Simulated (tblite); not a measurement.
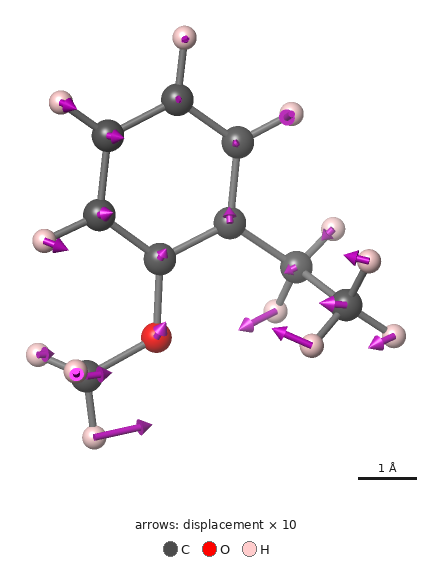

A relaxation of C9H12O. The starting structure is drawn; purple arrows show the displacements, 10 times their true length. The two geometries are superimposed by the best rigid fit.

A ball-and-stick model, seen at a tilt.

Method: tblite 0.8.0, GFN2-xTB geometry optimisation, gas phase. 

> Which element moves most?

Hydrogen: up to 0.11 Å, against 0.05 Å for carbon.

> What did the optimiser do to the structure, and how much energy did it gain?

After 41 geometry steps the energy has fallen by 8.39 kJ/mol. The atom that moves furthest after the best rigid fit is an H atom (0.11 Å). Largest moves by element: H 0.11 Å, C 0.05 Å, O 0.04 Å. Near-neighbour distances that change, for instance: C–C 1.418 → 1.383 Å, C–O 1.427 → 1.405 Å, C–C 1.401 → 1.389 Å, C–H 1.091 → 1.080 Å. Among the angles between lasting bonds that change: H–C–H 105.9° → 108.8°, H–C–H 111.5° → 109.4°, C–C–C 119.0° → 121.0°. Cost: 0.3 s on 1 thread of Arm Neoverse V1 (shared host).
